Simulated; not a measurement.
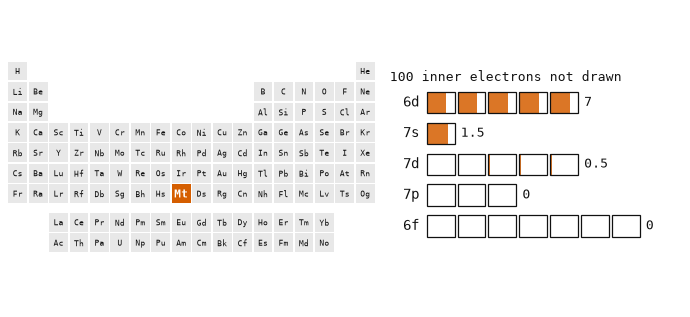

**Figure 1.** Left, the place of meitnerium in the periodic table; right, the outer shells as the input fills them: a box for each of the 2l + 1 orbitals, shaded by the share of the shell that is filled, with the electron count at the right.

## Atomic calculation, with input and output: Mt

System: Mt, configuration [Rn] 5f14 6d7 7s1.5 7d0.5 7p0 6f0.
Method: Dirac Kohn-Sham, BLYP, spin-unpolarised, spherical densities, point nucleus (a radial solver).

Input:
```
Z 109
configuration [Rn] 5f14 6d7 7s1.5 7d0.5 7p0 6f0
relativity Dirac
functional b88,lyp
spin unpolarised
j_filling average
nucleus point
c 137.035999084
```

Energies in input and log are in hartree, lengths in bohr.

Hardware: 1 CPU thread, shared host.

Launched within a batch (the task file carries these settings):
```bash
python <driver script> task.json out
```

Output:
```
1s1/2   1   2.0000       -6576.37916001
2s1/2   1   2.0000       -1318.63255107
2p1/2   1   2.0000       -1276.10990726
2p3/2   1   4.0000        -932.89157801
3s1/2   1   2.0000        -350.18422885
3p1/2   1   2.0000        -331.32896623
3p3/2   1   4.0000        -248.82053092
3d3/2   1   4.0000        -221.97123596
3d5/2   1   6.0000        -207.46771609
4s1/2   1   2.0000         -98.29116092
4p1/2   1   2.0000         -89.49455948
4p3/2   1   4.0000         -66.25361396
4d3/2   1   4.0000         -53.31176139
4d5/2   1   6.0000         -49.47216533
4f5/2   1   6.0000         -32.45481429
4f7/2   1   8.0000         -31.33866725
5s1/2   1   2.0000         -24.69100066
5p1/2   1   2.0000         -20.89991348
5p3/2   1   4.0000         -14.40195448
5d3/2   1   4.0000          -9.09359293
5d5/2   1   6.0000          -8.16553773
5f5/2   1   6.0000          -2.01226385
5f7/2   1   8.0000          -1.83184703
6s1/2   1   2.0000          -4.23101756
6p1/2   1   2.0000          -2.95099513
6p3/2   1   4.0000          -1.71492090
6d3/2   1   2.8000          -0.37399832
6d5/2   1   4.2000          -0.29104196
7s1/2   1   1.5000          -0.39959217
7d3/2   1   0.2000          -0.01363420
7d5/2   1   0.3000          -0.01349142
7p1/2   1   0.0000          -0.49615373
7p3/2   1   0.0000          -0.31198675
6f5/2   1   0.0000          -0.03445515
6f7/2   1   0.0000          -0.03443552
Etot -44069.37917779016
Ekin 62249.47774264901
Encl -121477.93141105794
Eh 15828.0214438275
Exc -668.9469532087246
err 0.0004941296755038231
it 170
```

What the run reported:

| quantity | value |
| --- | --- |
| outcome | not converged |
| total energy | −44069.3792 hartree |
| kinetic energy | 62249.4777 hartree |
| electron–nucleus energy | −121477.9314 hartree |
| Hartree energy | 15828.0214 hartree |
| exchange–correlation energy | −668.946953 hartree |
| SCF iterations | 170 |
| wall time | 2.5 s |

Diagnosis:

The run did not meet its convergence test in 170 iterations, so its last values are not results.
